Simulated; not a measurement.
# C4H7FO: molecular dynamics, part 2 of 2

Purpose: to follow the molecule's vibrations and see whether its bonds hold. The start is relaxed first. Runs: 189 steps of 0.5 fs under a Langevin thermostat at 1500 K; 260 steps of 0.5 fs at constant energy, with velocities drawn for 300 K. SMILES of the start: C=C(CO)CF.

UKS PBE/STO-3G. Earlier steps stand in the parts before.

## Step 8: The log goes on: dynamics from the start

Output, continued (excerpt; [...] marks lines left out):

```text
md step    78: t =    39.00 fs  T =   176.7 K  F+E_penalty+E_count = -8894.37403421 eV  E_kin = 0.251247 eV  conserved = -8894.12278736 eV  (25 SCF iters)
[...]
md step   103: t =    51.50 fs  T =   161.9 K  F+E_penalty+E_count = -8894.35423480 eV  E_kin = 0.230199 eV  conserved = -8894.12403624 eV  (27 SCF iters)
[...]
md step   128: t =    64.00 fs  T =   145.7 K  F+E_penalty+E_count = -8894.32986351 eV  E_kin = 0.207096 eV  conserved = -8894.12276737 eV  (25 SCF iters)
[...]
md step   153: t =    76.50 fs  T =   151.1 K  F+E_penalty+E_count = -8894.33845237 eV  E_kin = 0.214878 eV  conserved = -8894.12357479 eV  (25 SCF iters)
[...]
md step   178: t =    89.00 fs  T =   115.8 K  F+E_penalty+E_count = -8894.28759237 eV  E_kin = 0.164701 eV  conserved = -8894.12289150 eV  (25 SCF iters)
md step   179: t =    89.50 fs  T =   126.1 K  F+E_penalty+E_count = -8894.30253248 eV  E_kin = 0.179259 eV  conserved = -8894.12327382 eV  (30 SCF iters)
md step   180: t =    90.00 fs  T =   135.8 K  F+E_penalty+E_count = -8894.31665798 eV  E_kin = 0.193127 eV  conserved = -8894.12353080 eV  (29 SCF iters)
```

## Step 9: The log goes on: dynamics from the start

The log, continued (excerpt; [...] marks lines left out):

```text
md step   181: t =    90.50 fs  T =   142.2 K  F+E_penalty+E_count = -8894.32575704 eV  E_kin = 0.202138 eV  conserved = -8894.12361922 eV  (30 SCF iters)
[...]
md step   201: t =   100.50 fs  T =   127.5 K  F+E_penalty+E_count = -8894.30502695 eV  E_kin = 0.181350 eV  conserved = -8894.12367685 eV  (25 SCF iters)
[...]
md step   221: t =   110.50 fs  T =   128.3 K  F+E_penalty+E_count = -8894.30617523 eV  E_kin = 0.182419 eV  conserved = -8894.12375583 eV  (25 SCF iters)
[...]
md step   241: t =   120.50 fs  T =   164.8 K  F+E_penalty+E_count = -8894.35815434 eV  E_kin = 0.234324 eV  conserved = -8894.12383071 eV  (30 SCF iters)
[...]
md step   259: t =   129.50 fs  T =   100.2 K  F+E_penalty+E_count = -8894.26496374 eV  E_kin = 0.142487 eV  conserved = -8894.12247627 eV  (25 SCF iters)
[...]
Atom 3 at     0.910725    -0.617370     1.887995 Å, force     0.292560    -0.032356     0.057855 eV/Å
Atom 4 at     0.401392     1.437351    -0.145541 Å, force    -0.704859    -1.027560    -1.109261 eV/Å
Atom 5 at     0.059480     2.161588    -1.305737 Å, force     0.179336     0.503403     0.049286 eV/Å
Atom 6 at    -1.896969     0.557004    -1.615025 Å, force     0.242569    -0.088704     0.094899 eV/Å
Atom 7 at    -1.908068    -1.226450    -1.037172 Å, force     0.284739     0.195192    -0.000103 eV/Å
Atom 8 at     1.270877    -1.544418     0.025191 Å, force    -0.734097     0.924764     0.598664 eV/Å
Atom 9 at    -0.286867    -1.934209     0.698038 Å, force    -1.352139    -1.315147     0.395777 eV/Å
Atom 10 at     0.044810    -0.599485     2.445651 Å, force    -0.267271     0.154136     0.260364 eV/Å
Atom 11 at     1.520727     1.268568    -0.080113 Å, force    -0.264137     0.069090     0.150089 eV/Å
Atom 12 at     0.054077     1.974023     0.781852 Å, force     0.086880    -0.069651     0.118536 eV/Å
Dipole moment:    -0.179300    -0.131573     0.151874 e Å
```

Run time: 14 min. Hardware: 1 thread of Arm Neoverse V2, shared host; peak memory 0.12 GiB.

## Step 10: What the atoms did

The trajectory, every 11 steps (energies from step 0):

```tsv
time (fs)	T (K)	potential energy change (meV/atom)	total energy change (meV/atom)
0.0	300	0.0	0.00
5.5	180	13.2	0.11
11.0	195	11.5	0.07
16.5	145	17.2	0.19
22.0	146	17.0	0.19
27.5	132	18.6	0.20
33.0	124	19.5	0.24
38.5	171	14.3	0.19
44.0	146	17.1	0.19
49.5	144	17.2	0.16
55.0	163	15.1	0.07
60.5	140	17.6	0.11
66.0	182	13.0	0.06
71.5	133	18.4	0.12
77.0	134	18.3	0.16
82.5	146	17.0	0.16
88.0	110	21.0	0.21
93.5	118	20.1	0.17
99.0	77	24.6	0.20
104.5	128	19.0	0.17
110.0	107	21.2	0.15
115.5	156	15.9	0.12
121.0	178	13.4	0.06
126.5	153	16.2	0.07
130.0	114	20.5	0.15
```

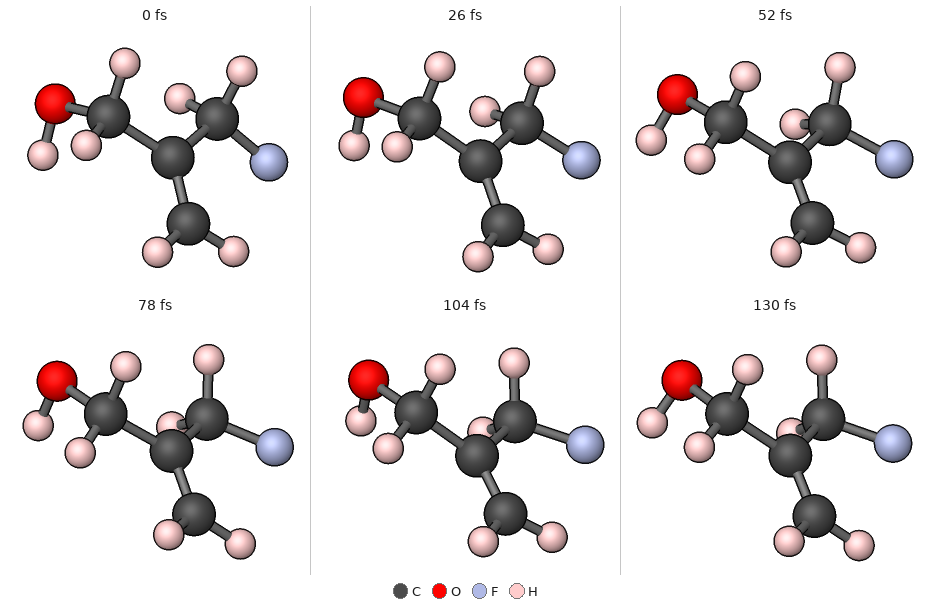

The system at six times, viewed from a chosen angle. Sticks join atoms within a bonding distance in each frame.

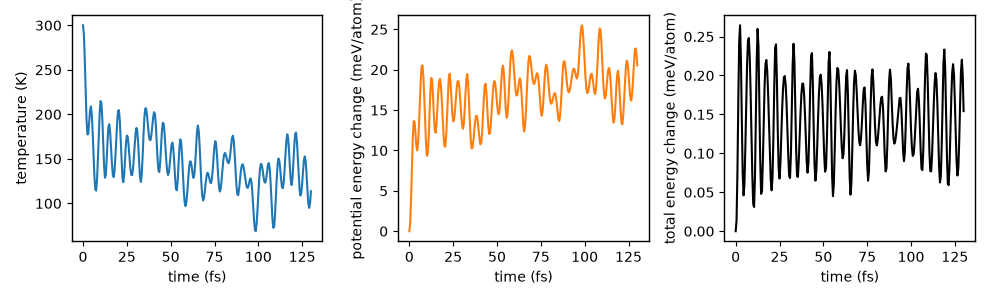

Time series of the run, each on its own scale.

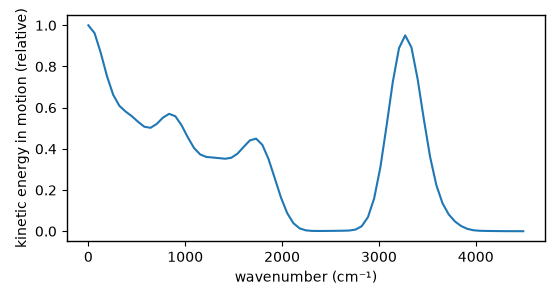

Power spectrum of the mass-weighted velocities; a run of 130 fs resolves no finer than about 510 cm⁻¹.

Maxima of the velocity power spectrum (cm⁻¹, relative height; resolution about 510 cm⁻¹): 830 (57), 1730 (45), 3270 (95).

## Step 11: Frames from the trajectory

Positions (Å) and forces (eV/Å):

```xyz
13
time_fs=16.0 T=162 dE=0.1975
C    -1.393   -0.196   -0.931   -1.730    0.014   -1.180
C    -0.248   -0.020   -0.300    2.672   -0.232    1.473
C     0.513   -1.082    0.605    0.682    0.940   -0.397
O     0.715   -0.668    2.020    0.915   -0.143   -0.581
C     0.585    1.312   -0.425   -0.252   -0.394    0.169
F    -0.093    2.258   -1.213    0.207    0.192    0.083
H    -1.753    0.601   -1.635    0.023   -0.419    0.561
H    -2.018   -1.107   -0.831    0.229    0.178   -0.113
H     1.589   -1.162    0.178   -1.347   -0.235    0.485
H    -0.004   -2.068    0.547   -0.052   -0.246   -0.218
H    -0.211   -0.323    2.265   -0.975    0.175    0.171
H     1.609    1.063   -0.830   -0.114    0.003   -0.265
H     0.793    1.669    0.632   -0.257    0.166   -0.189
13
time_fs=32.5 T=130 dE=0.2446
C    -1.367   -0.191   -0.959   -1.046   -0.723   -0.158
C    -0.258   -0.029   -0.261    1.830    1.362    0.646
C     0.476   -1.064    0.606   -2.808   -0.665    1.006
O     0.777   -0.677    2.004   -0.335    0.287   -0.100
C     0.512    1.325   -0.367    0.704    0.352   -0.174
F    -0.062    2.247   -1.254   -0.317    0.067   -0.238
H    -1.832    0.625   -1.490   -0.109    0.927   -0.659
H    -1.911   -1.125   -1.028   -0.338   -0.799    0.208
H     1.426   -1.286    0.194    2.155   -0.557   -1.091
H    -0.180   -1.986    0.543    0.509    0.061    0.212
H    -0.173   -0.427    2.355    0.144   -0.090   -0.109
H     1.575    1.086   -0.695   -0.250   -0.097    0.017
H     0.637    1.809    0.636   -0.140   -0.125    0.439
13
time_fs=49.0 T=135 dE=0.2370
C    -1.359   -0.206   -0.952   -1.494   -0.271   -1.328
C    -0.253    0.011   -0.247    1.391   -0.599    0.844
C     0.409   -1.147    0.625    1.728    0.316   -1.279
O     0.818   -0.655    1.959   -1.175   -0.434    0.381
C     0.512    1.398   -0.295   -1.012    0.109   -0.332
F    -0.053    2.241   -1.300    0.264   -0.287    0.549
H    -1.761    0.547   -1.674    0.199   -0.132    0.565
H    -1.917   -1.175   -0.953    0.448    0.434    0.152
H     1.406   -1.486    0.086   -1.547    0.752    0.911
H    -0.237   -2.069    0.632   -0.167    0.330    0.104
H    -0.141   -0.635    2.422    0.998    0.135   -0.291
H     1.596    1.227   -0.511    0.283   -0.162    0.067
H     0.436    1.887    0.731    0.083   -0.190   -0.344
13
time_fs=65.0 T=180 dE=0.1710
C    -1.343   -0.221   -0.960    0.063    0.668    0.164
C    -0.220    0.010   -0.255   -0.619   -0.084   -0.257
C     0.373   -1.105    0.619   -0.621    0.053    0.675
O     0.848   -0.674    1.935    0.380    0.083    0.436
C     0.456    1.419   -0.265    0.385   -0.704   -0.177
F    -0.028    2.216   -1.309   -0.081    0.279   -0.274
H    -1.772    0.603   -1.550   -0.133   -0.098   -0.225
H    -1.889   -1.170   -0.900   -0.077   -0.196   -0.147
H     1.230   -1.544    0.128    1.405   -0.385   -0.753
H    -0.370   -1.927    0.689   -0.354   -0.193   -0.002
H    -0.044   -0.609    2.452   -0.205    0.160    0.083
H     1.582    1.268   -0.340   -0.341    0.188    0.132
H     0.224    1.886    0.726    0.198    0.230    0.346
13
time_fs=81.0 T=157 dE=0.2052
C    -1.389   -0.190   -0.993    1.990   -0.509    1.114
C    -0.239    0.000   -0.258   -1.749    0.671   -0.751
C     0.383   -1.112    0.622    0.082   -0.740    0.115
O     0.889   -0.691    1.959    0.640   -0.359   -0.905
C     0.414    1.417   -0.229   -0.263    0.227    0.255
F    -0.003    2.206   -1.324    0.079   -0.017    0.153
H    -1.843    0.581   -1.625    0.003    0.242   -0.089
H    -1.786   -1.212   -1.033   -0.498   -0.093   -0.079
H     1.314   -1.516    0.094   -0.809    0.105    0.448
H    -0.424   -1.931    0.692    0.957    0.418   -0.042
H     0.050   -0.316    2.403   -0.854    0.257    0.203
H     1.524    1.289   -0.212    0.405   -0.002   -0.090
H     0.154    1.933    0.756    0.018   -0.201   -0.333
13
time_fs=97.5 T=83 dE=0.3114
C    -1.385   -0.219   -1.027    0.451    0.855    0.773
C    -0.306    0.008   -0.202   -1.047   -1.149   -1.015
C     0.401   -1.132    0.631    1.210    2.175   -0.957
O     0.905   -0.692    1.940   -0.145    0.555    0.451
C     0.380    1.423   -0.212    0.708   -0.421    0.073
F     0.028    2.205   -1.330   -0.111   -0.091    0.115
H    -1.695    0.681   -1.634   -0.078   -0.862    0.288
H    -2.024   -1.151   -1.072    0.896    0.797    0.001
H     1.328   -1.402    0.027   -0.617   -0.270    0.494
H    -0.263   -1.979    0.729   -0.975   -1.373   -0.165
H     0.099   -0.106    2.266    0.300   -0.410   -0.010
H     1.508    1.278   -0.148   -0.353   -0.045   -0.200
H     0.119    1.941    0.749   -0.238    0.238    0.151
13
time_fs=114.0 T=117 dE=0.2628
C    -1.383   -0.198   -1.008    1.255   -0.217    0.878
C    -0.313    0.006   -0.197   -1.179    0.161   -1.313
C     0.384   -1.090    0.597   -1.551   -1.519    1.610
O     0.920   -0.658    1.917   -1.112    0.393    0.169
C     0.355    1.387   -0.197    0.358    0.818    0.548
F     0.050    2.185   -1.318   -0.145   -0.124   -0.043
H    -1.777    0.606   -1.625   -0.262    0.354   -0.304
H    -1.757   -1.208   -1.127   -0.682   -0.556   -0.122
H     1.267   -1.435    0.074    1.159   -0.397   -0.856
H    -0.326   -2.030    0.685    0.920    1.443   -0.127
H     0.039   -0.259    2.359    0.820   -0.421   -0.368
H     1.458    1.200   -0.127    0.331    0.115    0.032
H     0.069    1.938    0.753    0.088   -0.050   -0.103
13
time_fs=130.0 T=114 dE=0.2670
C    -1.407   -0.236   -1.014   -0.082    0.205    0.215
C    -0.316    0.006   -0.254    0.459    0.324    0.577
C     0.378   -1.094    0.610    1.859    0.158   -1.408
O     0.911   -0.617    1.888    0.293   -0.032    0.058
C     0.401    1.437   -0.145   -0.705   -1.028   -1.109
F     0.059    2.162   -1.306    0.179    0.503    0.049
H    -1.897    0.557   -1.615    0.243   -0.089    0.095
H    -1.908   -1.226   -1.037    0.285    0.195    0.000
H     1.271   -1.544    0.025   -0.734    0.925    0.599
H    -0.287   -1.934    0.698   -1.352   -1.315    0.396
H     0.045   -0.600    2.446   -0.267    0.154    0.260
H     1.521    1.269   -0.080   -0.264    0.069    0.150
H     0.054    1.974    0.782    0.087   -0.070    0.118
```

On run 2: The temperature starts at 300 K and averages 133 K in the second half, where it ranges from 69 to 187 K; a mean near half the start is what vibrations about a minimum give, since they share energy equally between motion and strain. The total energy strays from its start by at most 0.26 meV/atom, 1.6 % of the mean kinetic energy, so a step of 0.5 fs is short enough over this time. No bond forms or breaks.

## Step 12: Outcome

What follows sums up all 2 parts.

```
                                 quantity                                     value
                  relaxation of the start                   9 moves, 0.723 eV lower
                            run 1: length                       189 steps of 0.5 fs
  run 1: temperature, first and last step                           1385 and 1789 K
          run 1: temperature, second half           mean 1434 K, from 708 to 2093 K
     run 1: potential energy, second half  +167 meV/atom from this run's first step
            run 1: bonds formed or broken                                         0
                            run 2: length                       260 steps of 0.5 fs
  run 2: temperature, first and last step                             300 and 114 K
          run 2: temperature, second half              mean 133 K, from 69 to 187 K
     run 2: potential energy, second half   +18 meV/atom from this run's first step
run 2: largest change of the total energy                             0.26 meV/atom
            run 2: bonds formed or broken                                         0
```

Mean temperatures of the second halves: 1434 K, 133 K. No bond formed or broke in any run. A run of 130 fs with 13 atoms shows the motion but fixes no equilibrium value. The nuclei move classically, without zero-point motion, which matters most for hydrogen. In so small a basis the energies are only a sketch.
